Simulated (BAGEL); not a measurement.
# C3H2FO− (SMILES [O-]C1=C(F)C1): PBE0/cc-pVDZ (density fitting with qzvpp-jkfit)

What is the energy change on altering one bond length of C3H2FO− at PBE0/cc-pVDZ (density fitting with qzvpp-jkfit)? 

The results are computed with BAGEL 1.2.2.

1 further run of the same task is left out (set aside as unsound or not needed).

### 1 The molecule

C3H2FO− has 7 atoms, charge -1, and is taken as a singlet. As SMILES, `[O-]C1=C(F)C1`. The shape is that of a GFN2-xTB optimisation.

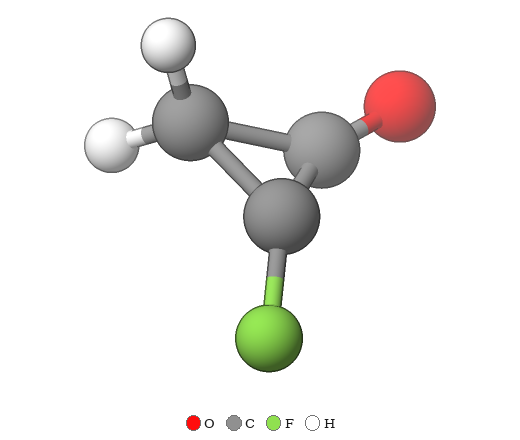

Viewed from a chosen angle; oxygen red, carbon grey, fluorine green, hydrogen white.

### 2 A single-point energy at PBE0/cc-pVDZ (density fitting with qzvpp-jkfit)

Input file job.json:

```json
{ "bagel": [

{
  "title": "molecule",
  "basis": "cc-pvdz.json",
  "df_basis": "qzvpp-jkfit",
  "angstrom": true,
  "geometry": [
    { "atom": "O", "xyz": [      -0.088150,      -1.939680,       0.917820 ] },
    { "atom": "C", "xyz": [      -0.179940,      -0.866720,       0.308840 ] },
    { "atom": "C", "xyz": [      -0.805360,       0.110490,      -0.330910 ] },
    { "atom": "F", "xyz": [      -1.518170,       0.408720,      -1.504210 ] },
    { "atom": "C", "xyz": [       0.544100,       0.504660,       0.155550 ] },
    { "atom": "H", "xyz": [       0.617470,       1.259410,       0.946190 ] },
    { "atom": "H", "xyz": [       1.430040,       0.523130,      -0.493280 ] }
  ]
},

{
  "title": "ks",
  "xc_func": "pbe0",
  "charge": -1
},

{
  "title": "print",
  "file": "orbitals.molden",
  "orbitals": true
}

]}
```

The basis set cc-pVDZ is read from a file made from the Basis Set Exchange's data (not shown).

Run with:

```sh
$ BAGEL_NUM_THREADS=1 BAGEL job.json > job.out
```

The log of the run:

```text
* using 1 threads per process

  ===============================================================
  ===============================================================

  *** Geometry ***

  { "atom" : "O", "xyz" : [     -0.166579,     -3.665464,      1.734428 ] },
  { "atom" : "C", "xyz" : [     -0.340037,     -1.637863,      0.583623 ] },
  { "atom" : "C", "xyz" : [     -1.521910,      0.208796,     -0.625329 ] },
  { "atom" : "F", "xyz" : [     -2.868926,      0.772369,     -2.842545 ] },
  { "atom" : "C", "xyz" : [      1.028200,      0.953669,      0.293947 ] },
  { "atom" : "H", "xyz" : [      1.166849,      2.379940,      1.788040 ] },
  { "atom" : "H", "xyz" : [      2.702384,      0.988572,     -0.932164 ] },

  Number of auxiliary basis functions:      415

  Since a DF basis is specified, we compute 2- and 3-index integrals:
    o Being stored without compression. Storage requirement is 0.021 GB

  Number of basis functions:       80
  Number of electrons      :       37

    * METHOD: MOLECULE                             0.27

  *** Kohn-Sham DFT ***

    * Removing 12646 points whose weight is below 1.00e-10
    * Grid points: 91696

  === Nuclear Repulsion ===
   149.4653144007

       - DIIS with orbital gradients will be used.

  === KS iteration (pbe0 / cc-pvdz.json) ===
      0       -258.19427484          0.13052780           0.40
      1       -202.07362681          0.24994863           0.38
      2       -257.80089430          0.14988727           0.38
      3       -279.26669323          0.15101231           0.38
      4       -289.16895875          0.04566862           0.38
      5       -288.97731349          0.04935336           0.38
      6       -290.04006187          0.01800564           0.38
      7       -290.12601542          0.01125255           0.38
      8       -290.20538710          0.00189970           0.38
      9       -290.20726488          0.00088627           0.38
     10       -290.20763663          0.00022215           0.38
     11       -290.20765935          0.00009201           0.38
     12       -290.20766354          0.00001949           0.39
     13       -290.20766358          0.00001854           0.41
     14       -290.20766374          0.00000891           0.38
     15       -290.20766380          0.00000144           0.39
     16       -290.20766380          0.00000119           0.39
     17       -290.20766380          0.00000018           0.37
     18       -290.20766380          0.00000005           0.38
     19       -290.20766380          0.00000002           0.38
     20       -290.20766380          0.00000003           0.40
     21       -290.20766380          0.00000001           0.37
    * SCF iteration converged.

    * Permanent dipole moment:
           (    0.052242,    -0.627629,     0.591669) a.u.

    * METHOD: KS                                   9.16

    * METHOD: PRINT                                0.02

  ===============================================================
```

Run time: 9.6 s. Hardware: 1 thread of Arm Neoverse N1, shared host; peak memory 0.35 GiB.

### 3 The distorted shape at the same level

Input file dft.json:

```json
{ "bagel": [

{
  "title": "molecule",
  "basis": "cc-pvdz.json",
  "df_basis": "qzvpp-jkfit",
  "angstrom": "true",
  "geometry": [
    { "atom": "O", "xyz": [   -0.099153,   -2.052867,    0.799250 ] },
    { "atom": "C", "xyz": [   -0.190943,   -0.979907,    0.190270 ] },
    { "atom": "C", "xyz": [   -0.816363,   -0.002697,   -0.449480 ] },
    { "atom": "F", "xyz": [   -1.529173,    0.295533,   -1.622780 ] },
    { "atom": "C", "xyz": [    0.533097,    0.391473,    0.036980 ] },
    { "atom": "H", "xyz": [    0.617470,    1.259410,    0.946190 ] },
    { "atom": "H", "xyz": [    1.419037,    0.409943,   -0.611850 ] }
  ]
},
{ "title": "ks", "xc_func": "pbe0", "charge": -1 },
{ "title": "print", "file": "orbitals.molden", "orbitals": "true" }

]}
```

The basis set cc-pVDZ is read from a file made from the Basis Set Exchange's data (not shown).

Run with:

```sh
$ BAGEL_NUM_THREADS=1 BAGEL dft.json > dft.out
```

The log of the run:

```text
* using 1 threads per process

  ===============================================================
  ===============================================================

  *** Geometry ***

  { "atom" : "O", "xyz" : [     -0.187372,     -3.879356,      1.510364 ] },
  { "atom" : "C", "xyz" : [     -0.360830,     -1.851756,      0.359558 ] },
  { "atom" : "C", "xyz" : [     -1.542702,     -0.005097,     -0.849394 ] },
  { "atom" : "F", "xyz" : [     -2.889718,      0.558476,     -3.066610 ] },
  { "atom" : "C", "xyz" : [      1.007407,      0.739777,      0.069882 ] },
  { "atom" : "H", "xyz" : [      1.166849,      2.379940,      1.788040 ] },
  { "atom" : "H", "xyz" : [      2.681591,      0.774680,     -1.156229 ] },

  Number of auxiliary basis functions:      415

  Since a DF basis is specified, we compute 2- and 3-index integrals:
    o Being stored without compression. Storage requirement is 0.021 GB

  Number of basis functions:       80
  Number of electrons      :       37

    * METHOD: MOLECULE                             0.28

  *** Kohn-Sham DFT ***

    * Removing 12439 points whose weight is below 1.00e-10
    * Grid points: 91903

  === Nuclear Repulsion ===
   148.8156472593

       - DIIS with orbital gradients will be used.

  === KS iteration (pbe0 / cc-pvdz.json) ===
      0       -258.25828773          0.12959146           0.38
      1       -202.61444181          0.24689379           0.37
      2       -258.14691241          0.14918877           0.37
      3       -280.29240984          0.14242185           0.37
      4       -288.97243900          0.04838735           0.37
      5       -289.00062774          0.04837747           0.37
      6       -290.04229507          0.01751171           0.37
      7       -290.11851355          0.01110593           0.37
      8       -290.19863750          0.00140792           0.37
      9       -290.19966466          0.00064684           0.37
     10       -290.19986360          0.00019528           0.37
     11       -290.19988558          0.00005388           0.37
     12       -290.19988724          0.00001724           0.37
     13       -290.19988736          0.00000958           0.37
     14       -290.19988740          0.00000467           0.37
     15       -290.19988741          0.00000093           0.37
     16       -290.19988742          0.00000056           0.37
     17       -290.19988742          0.00000012           0.37
     18       -290.19988742          0.00000004           0.37
     19       -290.19988742          0.00000002           0.37
     20       -290.19988742          0.00000003           0.37
     21       -290.19988742          0.00000000           0.37
    * SCF iteration converged.

    * Permanent dipole moment:
           (    0.108333,    -0.494118,     0.709017) a.u.

    * METHOD: KS                                   8.89

    * METHOD: PRINT                                0.03

  ===============================================================
```

Wall time 9.6 s (1 thread of Arm Neoverse N1, shared host); peak memory 0.35 GiB.

### 4 Results

At PBE0/cc-pVDZ (density fitting with qzvpp-jkfit):

| quantity | value |
| --- | --- |
| first shape: total energy | -290.20766 Eh |
| first shape: HOMO energy | 0.61 eV |
| first shape: LUMO energy | 6.74 eV |
| first shape: HOMO–LUMO gap (to an unbound level, set by the basis) | 6.13 eV |
| distorted shape: total energy | -290.19989 Eh |
| distorted shape: HOMO energy | 0.47 eV |
| distorted shape: LUMO energy | 6.55 eV |
| distorted shape: HOMO–LUMO gap (to an unbound level, set by the basis) | 6.07 eV |
| energy change with the C5–H6 bond stretched from 1.096 to 1.260 Å | 0.212 eV |

In words: With the C5–H6 bond stretched from 1.096 to 1.260 Å the energy rises by 0.21 eV (4.9 kcal/mol). The first shape isn't relaxed at this level, so the change isn't measured from a minimum. The HOMO (first shape) lies at positive energy, 0.61 eV; only total energies tell whether the electron is bound. The HOMO (distorted shape) lies at positive energy, 0.47 eV; only total energies tell whether the electron is bound.
